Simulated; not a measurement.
# TbZr3H: a trial structure relaxed, part 2 of 3

The task: take a trial cell of TbZr3H to zero force and stress.

DFT PBE, scalar-relativistic, plane waves, PAW; 4f electrons in the core of a trivalent norm-conserving potential. The steps go on from the part before.

### Step 3. Coarse relaxation

input.yaml reads:

```yaml
crystal:
  lattice:
    - [4.01849379, 0.0, 0.0]
    - [0.0, 4.01849379, 0.0]
    - [0.0, 0.0, 6.18432329]
  atoms:
    - { symbol: Tb, position: [0.0, 0.0, 0.0] }
    - { symbol: Zr, position: [0.0, 0.0, 0.32293125] }
    - { symbol: Zr, position: [0.0, 0.0, 0.67706875] }
    - { symbol: Zr, position: [0.5, 0.5, 0.0] }
    - { symbol: H, position: [0.5, 0.5, 0.5] }
basis:
  ecutwfc: 690
kpoints:
  mp_grid: { grid: [4, 4, 4] }
hamiltonian:
  xc: pbe
  pseudopotentials:
    kind: paw
    paw: { Tb: "pseudopotentials/pbe/nc/lanthanide_3plus/Tb.nc.paw" }
scf:
  occupations: { method: gaussian, width: 0.1 }
  lower_state_search: "off"
output:
  forces: true
  stress: true
  eigenvalues: true
relax:
  adjacent_minimum: "off"
  f_tol: 0.04
  max_steps: 70
  cell: { stress_tol: 0.4 }
```

Run with:

```console
> dft run input.yaml --threads 1 --pin off --max-ram 2560MiB --backend cpu --events-out ev --progress --plain --runs-dir out
```

The log of the run:

```text
Warning: RAYON_NUM_THREADS=1 ignored (pool sized by the plan → 1); use --threads N
Tb: read from a norm-conserving record beside PAW files; such a site has no one-centre terms, and under a hybrid no exact exchange with its core (scaled_semilocal), whatever hamiltonian.pseudopotentials.frozen_core_exchange says
Engine: dft, aarch64-unknown-linux-gnu
Pseudopotentials: kind: paw
Pseudopotential: Tb, nc, valence charge 11, recommended cutoff 680.284656 eV (normal), <dir>
Pseudopotential: Zr, paw, valence charge 12, recommended cutoff 420 eV (normal), Zr.paw
Pseudopotential: H, paw, valence charge 1, recommended cutoff 420 eV (normal), H.paw
Functional definition: PBE
  parameter kappa = 0.804
  parameter beta = 0.06672455060314922
  exchange = pbe_x(kappa = kappa, mu = beta*pi^2/3)
  correlation = pbe_c(beta = beta)
Crystal: 5 atoms, lattice volume = 99.866 Å³
Basis set: ecut = 690 eV, 4107 PW (Γ), exchange–correlation on 72×72×108 points (8 copies of the dense FFT grid, shifted against one another)
Bands: 29, of which v1, the nominal top of the filled ones, is band 24 counted from 1 (23 counted from 0)
Symmetry: 16 space group operations
Space group: P4/mmm (ITA 123), of the structure as read, at distance tolerance 4.6e-5 Å
k-points: 18 of 64
Non-local potential: Tb, projectors of the file, l = 0: 2, l = 1: 2, l = 2: 2, l = 3: 1
Non-local potential: Zr, projectors of the file, l = 0: 3, l = 1: 2, l = 2: 2, l = 3: 2
Non-local potential: H, projectors of the file, l = 0: 2, l = 1: 1
PAW form: soft (Blöchl's): semilocal exchange-correlation on the pseudo side does not see the compensation charge
PAW one-centre angular grid: Zr, 590 points (default); XC on 64 Gauss nodes
PAW one-centre angular grid: H, 110 points (default); XC on 64 Gauss nodes
Initial density: superposition of atomic densities (chi_scale 0.1, normalization cell, long waves kept (reshape's long-wave potential 0.01 eV rms))
Initial wavefunctions: pseudopotential atomic-orbital guess
Functional: x = pbe(κ = 0.804, μ = 0.2195149727645171), c = pbe(β = 0.06672455060314922)
SCF iter   1: F=—  HF=-13719.535173 eV  |F-HF|=—  |Δ(HF+E_count)|=         —  Δρ=9.24e-2  dr2=2.14e1  ethr=3.10e-3  ⟨swp⟩=6.0  Hψ=2289  notcnv=0
preconditioner: auto → Kerker (q_TF=auto, 2.415 Å⁻¹)  [metal: Δε(μ)=0.029 eV  Ē_g=3.766 eV  σ=0.100 eV  W_gap=0.16  n_scr=20 (ndim 8)  ℏωp=14.9 eV  f_vac=0.000  D(μ)=4.23/eV (n_scr^D=36)]
SCF iter   2: F=—  HF=-13715.268500 eV  |F-HF|=—  |Δ(HF+E_count)|=    4.27e0  Δρ=4.31e-2  dr2=5.34e0  ethr=3.10e-3  ⟨swp⟩=3.2  Hψ=1201  notcnv=0  defer=11
SCF iter   3: F=—  HF=-13714.056436 eV  |F-HF|=—  |Δ(HF+E_count)|=    1.21e0  Δρ=1.17e-2  dr2=4.62e-1  ethr=3.10e-3  ⟨swp⟩=3.9  Hψ=1149  notcnv=0  defer=8
SCF iter   4: F=—  HF=-13713.982715 eV  |F-HF|=—  |Δ(HF+E_count)|=   7.37e-2  Δρ=5.75e-3  dr2=8.42e-2  ethr=9.62e-4  ⟨swp⟩=2.8  Hψ=848  notcnv=0  defer=9
SCF iter   5: F=—  HF=-13713.976783 eV  |F-HF|=—  |Δ(HF+E_count)|=   5.93e-3  Δρ=3.74e-3  dr2=5.89e-2  ethr=1.75e-4  ⟨swp⟩=2.7  Hψ=774  notcnv=0  defer=6
SCF iter   6: F=—  HF=-13713.971538 eV  |F-HF|=—  |Δ(HF+E_count)|=   5.24e-3  Δρ=1.68e-3  dr2=1.10e-2  ethr=1.23e-4  ⟨swp⟩=1.8  Hψ=558  notcnv=0  defer=6
SCF iter   7: F=—  HF=-13713.970270 eV  |F-HF|=—  |Δ(HF+E_count)|=   1.27e-3  Δρ=4.16e-4  dr2=6.53e-4  ethr=2.29e-5  ⟨swp⟩=2.0  Hψ=619  notcnv=0  defer=6
SCF iter   8: F=—  HF=-13713.970196 eV  |F-HF|=—  |Δ(HF+E_count)|=   7.49e-5  Δρ=5.84e-5  dr2=1.07e-5  ethr=1.36e-6  ⟨swp⟩=2.0  Hψ=653  notcnv=0  defer=6
SCF iter   9: F=—  HF=-13713.970286 eV  |F-HF|=—  |Δ(HF+E_count)|=   9.07e-5  Δρ=8.74e-6  dr2=9.26e-8  ethr=2.08e-10  ⟨swp⟩=8.9  Hψ=3339  notcnv=0
SCF iter  10: F=-13713.970286 eV  HF=-13713.970286 eV  |F-HF|=3.78e-10  |Δ(HF+E_count)|=   3.55e-9  Δρ=1.96e-6  dr2=4.61e-9  ethr=1.93e-10  ⟨swp⟩=3.0  Hψ=1827  notcnv=0
SCF 1 converged in 10 iterations: F = -13713.970286 eV  dr2 = 4.61e-9
relax step   1: F+E_penalty+E_count = -13713.97028625 eV  Δ(F+E_penalty+E_count) = +0.000e0 eV  max|allowed force component| = 9.764e0 eV/Å  Δτ_max = 0.0000 Å  P = +35.935 GPa  Ω = 99.866 Å³  (10 SCF iters, dr2 threshold 1.00e-7 eV, accepted)
Crystal: 5 atoms, lattice volume = 104.415 Å³
Basis set: ecut = 690 eV, 4283 PW (Γ), exchange–correlation on 72×72×108 points (8 copies of the dense FFT grid, shifted against one another)
Initial density: handed on by an earlier stage of this run
Initial wavefunctions: those handed on with the density
SCF iter   1: F=—  HF=-13717.766930 eV  |F-HF|=—  |Δ(HF+E_count)|=         —  Δρ=2.59e-2  dr2=1.94e0  ethr=3.10e-3  ⟨swp⟩=8.3  Hψ=2566  notcnv=0
preconditioner: auto → Kerker (q_TF=auto, 2.397 Å⁻¹)  [metal: Δε(μ)=0.015 eV  Ē_g=3.089 eV  σ=0.100 eV  W_gap=0.08  n_scr=20 (ndim 8)  ℏωp=14.5 eV  f_vac=0.000  D(μ)=7.01/eV (n_scr^D=66)]
SCF iter   2: F=—  HF=-13717.453121 eV  |F-HF|=—  |Δ(HF+E_count)|=   3.14e-1  Δρ=1.29e-2  dr2=4.78e-1  ethr=3.10e-3  ⟨swp⟩=2.3  Hψ=780  notcnv=0
SCF iter   3: F=—  HF=-13717.371609 eV  |F-HF|=—  |Δ(HF+E_count)|=   8.15e-2  Δρ=1.94e-3  dr2=5.32e-3  ethr=9.96e-4  ⟨swp⟩=2.8  Hψ=772  notcnv=0  defer=4
SCF iter   4: F=—  HF=-13717.370777 eV  |F-HF|=—  |Δ(HF+E_count)|=   8.33e-4  Δρ=7.70e-4  dr2=1.25e-3  ethr=1.11e-5  ⟨swp⟩=2.3  Hψ=750  notcnv=0  defer=4
SCF iter   5: F=—  HF=-13717.370598 eV  |F-HF|=—  |Δ(HF+E_count)|=   1.79e-4  Δρ=2.08e-4  dr2=8.78e-5  ethr=2.60e-6  ⟨swp⟩=2.1  Hψ=674  notcnv=0  defer=4
SCF iter   6: F=—  HF=-13717.370690 eV  |F-HF|=—  |Δ(HF+E_count)|=   9.28e-5  Δρ=6.32e-5  dr2=5.09e-6  ethr=1.83e-7  ⟨swp⟩=2.0  Hψ=659  notcnv=0  defer=4
SCF iter   7: F=-13717.370690 eV  HF=-13717.370690 eV  |F-HF|=3.25e-8  |Δ(HF+E_count)|=   1.55e-7  Δρ=1.31e-5  dr2=2.11e-7  ethr=1.04e-9  ⟨swp⟩=8.7  Hψ=2615  notcnv=0
the search or the solves at the SCF's close seem to have found levels that the self-consistency loop had missed (the run counts 1). By its estimate they hold under 1e-12 electrons; where the run keeps them, the occupations were computed again with them
SCF 2 converged in 7 iterations: F = -13717.370690 eV  dr2 = 2.11e-7
relax step   2: F+E_penalty+E_count = -13717.37069028 eV  Δ(F+E_penalty+E_count) = -3.400e0 eV  max|allowed force component| = 4.351e-1 eV/Å  Δτ_max = 0.0870 Å  P = +20.734 GPa  Ω = 104.415 Å³  energy of the carried Pulay correction = -1.098e-4 eV  (7 SCF iters, dr2 threshold 5.00e-7 eV, accepted)
Crystal: 5 atoms, lattice volume = 108.027 Å³
Basis set: ecut = 690 eV, 4421 PW (Γ), exchange–correlation on 72×72×108 points (8 copies of the dense FFT grid, shifted against one another)
iter 1 solved again at ethr=9.78e-4 eV; its pass at ethr=3.10e-3 eV (dr2=4.70e-1 eV) is discarded
SCF iter   1: F=—  HF=-13719.258556 eV  |F-HF|=—  |Δ(HF+E_count)|=         —  Δρ=1.15e-2  dr2=4.68e-1  ethr=9.78e-4  ⟨swp⟩=1.1  Hψ=3161  notcnv=0
preconditioner: auto → Kerker (q_TF=auto, 2.383 Å⁻¹)  [metal: Δε(μ)=0.052 eV  Ē_g=2.964 eV  σ=0.100 eV  W_gap=0.28  n_scr=20 (ndim 8)  ℏωp=14.3 eV  f_vac=0.000  D(μ)=6.16/eV (n_scr^D=58)]
SCF iter   2: F=—  HF=-13719.219960 eV  |F-HF|=—  |Δ(HF+E_count)|=   3.86e-2  Δρ=5.90e-3  dr2=9.44e-2  ethr=9.75e-4  ⟨swp⟩=1.1  Hψ=524  notcnv=0
SCF iter   3: F=—  HF=-13719.209342 eV  |F-HF|=—  |Δ(HF+E_count)|=   1.06e-2  Δρ=1.52e-3  dr2=4.93e-3  ethr=1.97e-4  ⟨swp⟩=1.6  Hψ=569  notcnv=0
SCF iter   4: F=—  HF=-13719.208812 eV  |F-HF|=—  |Δ(HF+E_count)|=   5.29e-4  Δρ=3.91e-4  dr2=3.19e-4  ethr=1.03e-5  ⟨swp⟩=2.0  Hψ=628  notcnv=0
SCF iter   5: F=—  HF=-13719.208933 eV  |F-HF|=—  |Δ(HF+E_count)|=   1.20e-4  Δρ=7.36e-5  dr2=1.29e-5  ethr=6.65e-7  ⟨swp⟩=2.1  Hψ=671  notcnv=0
SCF iter   6: F=—  HF=-13719.208933 eV  |F-HF|=—  |Δ(HF+E_count)|=   9.80e-8  Δρ=1.72e-5  dr2=8.14e-7  ethr=2.69e-8  ⟨swp⟩=2.1  Hψ=712  notcnv=0
SCF iter   7: F=-13719.208933 eV  HF=-13719.208933 eV  |F-HF|=4.82e-9  |Δ(HF+E_count)|=   2.53e-8  Δρ=3.97e-6  dr2=2.32e-8  ethr=1.04e-9  ⟨swp⟩=6.6  Hψ=2092  notcnv=0
SCF 3 converged in 7 iterations: F = -13719.208933 eV  dr2 = 2.32e-8
relax step   3: F+E_penalty+E_count = -13719.20893280 eV  Δ(F+E_penalty+E_count) = -1.838e0 eV  max|allowed force component| = 1.070e0 eV/Å  Δτ_max = 0.0146 Å  P = +13.942 GPa  Ω = 108.027 Å³  energy of the carried Pulay correction = -1.935e-4 eV  (7 SCF iters, dr2 threshold 5.00e-7 eV, accepted)
[... from here on, the SCF cycles and remarks between the steps are left out ...]
relax step   4: F+E_penalty+E_count = -13720.47529538 eV  Δ(F+E_penalty+E_count) = -1.266e0 eV  max|allowed force component| = 4.429e-1 eV/Å  Δτ_max = 0.0111 Å  P = +7.457 GPa  Ω = 111.037 Å³  energy of the carried Pulay correction = -2.612e-4 eV  (7 SCF iters, dr2 threshold 5.00e-7 eV, accepted)
relax step   5: F+E_penalty+E_count = -13721.19897186 eV  Δ(F+E_penalty+E_count) = -7.237e-1 eV  max|allowed force component| = 1.725e-1 eV/Å  Δτ_max = 0.0094 Å  P = +3.525 GPa  Ω = 112.169 Å³  energy of the carried Pulay correction = -2.861e-4 eV  (7 SCF iters, dr2 threshold 5.00e-7 eV, accepted)
relax step   6: F+E_penalty+E_count = -13721.55021685 eV  Δ(F+E_penalty+E_count) = -3.512e-1 eV  max|allowed force component| = 2.167e-2 eV/Å  Δτ_max = 0.0089 Å  P = +2.177 GPa  Ω = 111.593 Å³  energy of the carried Pulay correction = -2.734e-4 eV  (7 SCF iters, dr2 threshold 5.00e-7 eV, accepted)
relax step   7: F+E_penalty+E_count = -13721.68731184 eV  Δ(F+E_penalty+E_count) = -1.371e-1 eV  max|allowed force component| = 1.646e-1 eV/Å  Δτ_max = 0.0005 Å  P = +0.618 GPa  Ω = 114.631 Å³  energy of the carried Pulay correction = -3.394e-4 eV  (7 SCF iters, dr2 threshold 5.00e-7 eV, accepted)
relax step   8: F+E_penalty+E_count = -13721.68417369 eV  Δ(F+E_penalty+E_count) = +3.138e-3 eV  max|allowed force component| = 7.155e-2 eV/Å  Δτ_max = 0.0197 Å  P = -0.701 GPa  Ω = 117.082 Å³  energy of the carried Pulay correction = -3.913e-4 eV  (6 SCF iters, dr2 threshold 5.00e-7 eV, rejected (line search))
relax step   9: F+E_penalty+E_count = -13721.70869497 eV  Δ(F+E_penalty+E_count) = -2.138e-2 eV  max|allowed force component| = 1.959e-2 eV/Å  Δτ_max = 0.0110 Å  P = +0.001 GPa  Ω = 115.853 Å³  energy of the carried Pulay correction = -3.655e-4 eV  (8 SCF iters, accepted)
relax step  10: F+E_penalty+E_count = -13721.77018457 eV  Δ(F+E_penalty+E_count) = -6.149e-2 eV  max|allowed force component| = 2.307e-2 eV/Å  Δτ_max = 0.0000 Å  P = +0.497 GPa  Ω = 115.853 Å³  stress off target by 1.43e0 GPa  SCF on the basis re-selected at this cell (its energy is not comparable with the rows above)  (6 SCF iters)
relax step  11: F+E_penalty+E_count = -13721.77510214 eV  Δ(F+E_penalty+E_count) = -4.918e-3 eV  max|allowed force component| = 9.801e-3 eV/Å  Δτ_max = 0.0032 Å  P = +0.157 GPa  Ω = 116.546 Å³  energy of the carried Pulay correction = -1.378e-5 eV  (6 SCF iters, dr2 threshold 5.00e-7 eV, accepted)
iter 1 solved again at ethr=1.21e-8 eV; its pass at ethr=3.10e-3 eV (dr2=5.83e-6 eV) is discarded
SCF iter   1: F=—  HF=-13721.775007 eV  |F-HF|=—  |Δ(HF+E_count)|=         —  Δρ=5.76e-6  dr2=1.07e-8  ethr=1.21e-8  ⟨swp⟩=4.9  Hψ=4103  notcnv=0
preconditioner: auto → Kerker (q_TF=auto, 2.353 Å⁻¹)  [metal: Δε(μ)=0.057 eV  Ē_g=2.621 eV  σ=0.100 eV  W_gap=0.30  n_scr=26 (ndim 8)  ℏωp=13.8 eV  f_vac=0.000  D(μ)=3.88/eV (n_scr^D=30)]
SCF iter   2: F=—  HF=-13721.775118 eV  |F-HF|=—  |Δ(HF+E_count)|=   1.11e-4  Δρ=3.22e-6  dr2=5.15e-9  ethr=2.24e-11  ⟨swp⟩=2.6  Hψ=989  notcnv=0
iter 3 did not close the SCF: its close was put off for the readings that it lacked (scf_convergence_deferred on its scf_iter line)
SCF iter   3: F=-13721.775118 eV  HF=-13721.775118 eV  |F-HF|=3.75e-10  |Δ(HF+E_count)|=   1.30e-8  Δρ=6.34e-7  dr2=3.39e-10  ethr=1.07e-11  ⟨swp⟩=2.0  Hψ=677  notcnv=0
iter 4 did not close the SCF: its close was put off for the readings that it lacked (scf_convergence_deferred on its scf_iter line)
SCF iter   4: F=-13721.775118 eV  HF=-13721.775118 eV  |F-HF|=2.18e-11  |Δ(HF+E_count)|=  4.91e-10  Δρ=1.35e-7  dr2=2.86e-11  ethr=1.00e-12  ⟨swp⟩=2.0  Hψ=615  notcnv=0
iter 5 did not close the SCF: its close was put off for the readings that it lacked (scf_convergence_deferred on its scf_iter line)
SCF iter   5: F=-13721.775118 eV  HF=-13721.775118 eV  |F-HF|=9.09e-12  |Δ(HF+E_count)|=  1.82e-12  Δρ=4.61e-8  dr2=3.69e-12  ethr=1.00e-12  ⟨swp⟩=1.0  Hψ=522  notcnv=0
iter 6 did not close the SCF: its close was put off for the readings that it lacked (scf_convergence_deferred on its scf_iter line)
SCF iter   6: F=-13721.775118 eV  HF=-13721.775118 eV  |F-HF|=3.64e-12  |Δ(HF+E_count)|=  5.46e-12  Δρ=1.33e-8  dr2=2.49e-13  ethr=1.00e-12  ⟨swp⟩=1.0  Hψ=522  notcnv=0
SCF iter   7: F=-13721.775118 eV  HF=-13721.775118 eV  |F-HF|=3.64e-12  |Δ(HF+E_count)|=  3.64e-12  Δρ=3.57e-9  dr2=1.82e-14  ethr=1.00e-12  ⟨swp⟩=2.3  Hψ=1253  notcnv=0
SCF 12 converged in 7 iterations: F = -13721.775118 eV  dr2 = 1.82e-14
relax step  12: F+E_penalty+E_count = -13721.77511828 eV  Δ(F+E_penalty+E_count) = -1.613e-5 eV  max|allowed force component| = 9.777e-3 eV/Å  Δτ_max = 0.0000 Å  P = +0.157 GPa  Ω = 116.546 Å³  stress off target by 1.91e-1 GPa  SCF on the basis re-selected at this cell (its energy is not comparable with the rows above)  (7 SCF iters)
basis re-selected at this cell: Δ(F+E_penalty+E_count) = -1.613e-5 eV, ΔP = +0.000 GPa vs the last step (what re-selecting the basis moved, of the pressure what is left beyond the Pulay correction that the steps carried, after the strain that the cell walked since its last selection, with what the two solves' SCF thresholds leave and, on support functions, any second-order correction that the steps lacked; it is no measure of the basis error at this ecutwfc). This SCF's stress stands 1.91e-1 GPa from its target on what of the cell is left free (relax.cell.stress_tol is 4.00e-1 GPa) and its largest allowed force component is 9.78e-3 eV/Å (relax.f_tol is 4.00e-2 eV/Å): within both
SCF converged after 7 iterations
Free energy (F): -13721.775118 eV
Harris-Foulkes:  -13721.775118 eV  (|F-HF|=3.64e-12)
Internal energy: -13721.755734 eV  (E = F + TS)
E sigma→0 (E₀):  -13721.765426 eV
Entropy (-TS):   -0.019384 eV (-3.877 meV/atom)
Fermi energy:    10.770254 eV
--- Per-component energies (eV) ---
  E_band       = -512.000671
  E_kinetic    = 1299.639491
  E_local      = -3264.798754  (includes V_loc(G=0)·N_el)
  E_nonlocal   = 279.598486
  E_hartree    = 1098.949095
  E_xc         = -786.121129
  E_vxc        = -780.576325  (∫ρ·V_xc dr)
  E_paw        = -8864.239253  (= ΣΔE_a)
  E_vpaw       = -243.761755  (= ΣTr[D̂ρ^β])
  E_aug_tail   = -0.000007  (compensation charges beyond the density's cutoff)
  E_ewald      = -3484.783664
  E_smearing   = -0.019384  (= −TS)
  E_closure    = 0.000000  (closes the sum)
  Σ components = -13721.775118   (vs F -13721.775118, Δ=0.00e0)
--- Forces (eV/Å), atoms counted from 1 ---
  atom   1  Tb    -0.00000000     0.00000000     0.00000000
  atom   2  Zr     0.00000000     0.00000000    -0.00977721
  atom   3  Zr     0.00000000     0.00000000     0.00977721
  atom   4  Zr     0.00000000     0.00000000    -0.00000000
  atom   5  H      0.00000000     0.00000000    -0.00000000
  max |Σ_I F_I| component: 1.73e-18 eV/Å
--- Stress (GPa, compression-positive) ---
        0.140083       0.000000      -0.000000
        0.000000       0.140083      -0.000000
       -0.000000      -0.000000       0.191378
  P = ⅓ Tr σ = 0.1572 GPa (1.572 kbar)
--- Band table (eV; the first three rows and the last of 18) ---
  k-point 0: bands = ["-38.5717", "-38.3604", "-37.9294", "-33.8195", "-17.0757", "-16.5869", "-16.5869", "-16.4123", "-16.4123", "-16.2923", "-16.2923", "-16.0153", "-15.7872", "-10.7159", "-10.5196", "-10.5196", "5.2632", "7.0885", "7.4512", "8.7269", "9.0184", "9.1743", "10.1157", "10.5249", "10.5249", "10.6277", "10.9838", "11.0675", "11.0675"]
  k-point 1: bands = ["-38.5711", "-38.3611", "-37.9293", "-33.8194", "-17.1059", "-16.5849", "-16.5849", "-16.4170", "-16.4170", "-16.2897", "-16.2897", "-15.9784", "-15.7804", "-10.7374", "-10.5195", "-10.5195", "5.3728", "7.0928", "7.0987", "8.9999", "9.0188", "9.5880", "10.0361", "10.1985", "10.1985", "10.6938", "11.0862", "11.6315", "11.6315"]
  k-point 2: bands = ["-38.5705", "-38.3619", "-37.9292", "-33.8192", "-17.1340", "-16.5829", "-16.5829", "-16.4216", "-16.4216", "-16.2871", "-16.2871", "-15.9458", "-15.7712", "-10.7589", "-10.5194", "-10.5194", "5.5089", "6.8003", "7.0972", "9.0192", "9.1597", "9.9688", "10.0245", "10.0245", "10.4854", "10.8445", "11.0078", "11.1767", "12.1583"]
  k-point 17: bands = ["-38.5592", "-38.3511", "-37.8786", "-33.8519", "-17.1036", "-16.6747", "-16.6747", "-16.5854", "-16.5854", "-16.4686", "-16.4686", "-15.9055", "-15.7565", "-10.7476", "-10.4798", "-10.4798", "7.0872", "8.0813", "8.0813", "9.7760", "10.1501", "10.3275", "10.3275", "10.6148", "10.6698", "11.5249", "11.5249", "11.5436", "12.8503"]
--- Relaxed structure (10 steps of the walk, 9 accepted, 2 SCFs on fresh bases) ---
  F+E_penalty+E_count = -13721.77511828 eV   max|allowed force component| = 9.777e-3 eV/Å   (the final SCF, on the basis selected at the relaxed cell)
  cell:  # Å, volume = 116.5463 Å³
    - [3.766355566043348, 1.41791365085594e-33, 0.0]
    - [1.41791365085594e-33, 3.766355566043348, 0.0]
    - [0.0, 0.0, 8.215911886005221]
  atoms:
    - { symbol: Tb, position: [-8.41735406633078e-35, 1.7144078481453278e-35, 0.0] }
    - { symbol: Zr, position: [-8.917565201385467e-35, 1.192550149351432e-35, 0.34158739078729483] }
    - { symbol: Zr, position: [-9.236413234841378e-35, 1.0334186537550871e-35, 0.6584126092127051] }
    - { symbol: Zr, position: [0.49999999999999994, 0.49999999999999994, 0.0] }
    - { symbol: H, position: [0.49999999999999994, 0.49999999999999994, 0.5] }
```

It took 91 s on 1 thread of Arm Neoverse V1, shared host; peak memory 0.46 GiB.

Step by step:

```
step  E - E(step 1) (eV/cell)  largest force component (eV/Å)  pressure (GPa)  volume (Å³)
   1                   0.0000                          9.7641           35.94        99.87
   2                  -3.4004                          0.4351           20.73       104.42
   3                  -5.2386                          1.0698           13.94       108.03
   4                  -6.5050                          0.4429            7.46       111.04
   5                  -7.2287                          0.1725            3.52       112.17
   6                  -7.5799                          0.0217            2.18       111.59
   7                  -7.7170                          0.1646            0.62       114.63
   8                  -7.7139                          0.0716           -0.70       117.08
   9                  -7.7384                          0.0196            0.00       115.85
  10                  -7.7999                          0.0231            0.50       115.85
  11                  -7.8048                          0.0098            0.16       116.55
  12                  -7.8048                          0.0098            0.16       116.55
```

Step 1 is the start. Steps 10, 12 each repeat the geometry before them on a plane-wave basis chosen anew, so the energy can jump there without any move. Step 8 was tried and not accepted.

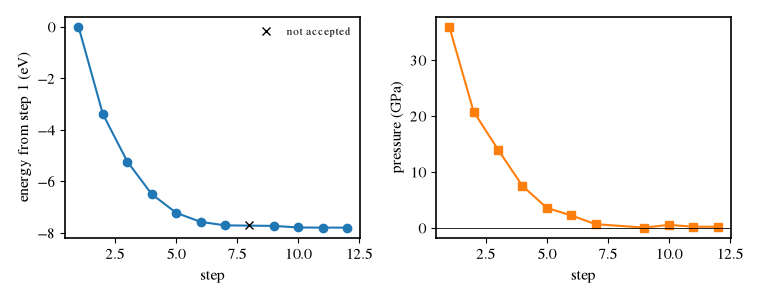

Energy and pressure along the relaxation.

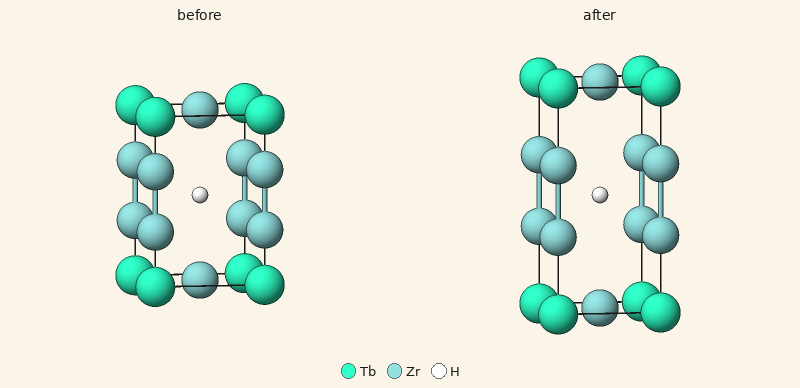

The structure before (left) and after (right) the relaxation, drawn at the same scale.

|  | before | after | change |
| --- | --- | --- | --- |
| a (Å) | 4.018 | 3.766 | -6.3 % |
| b (Å) | 4.018 | 3.766 | -6.3 % |
| c (Å) | 6.184 | 8.216 | +32.9 % |
| volume (Å³/atom) | 19.97 | 23.31 | +16.7 % |
| shortest distance (Å) | 1.997 | 2.603 | +30.3 % |
| space group (0.01 Å) | P4/mmm | P4/mmm | same |

Forces and stress were held to the start's 16 operations: a distortion of lower symmetry was not tested.

[end of part 2 of 3]
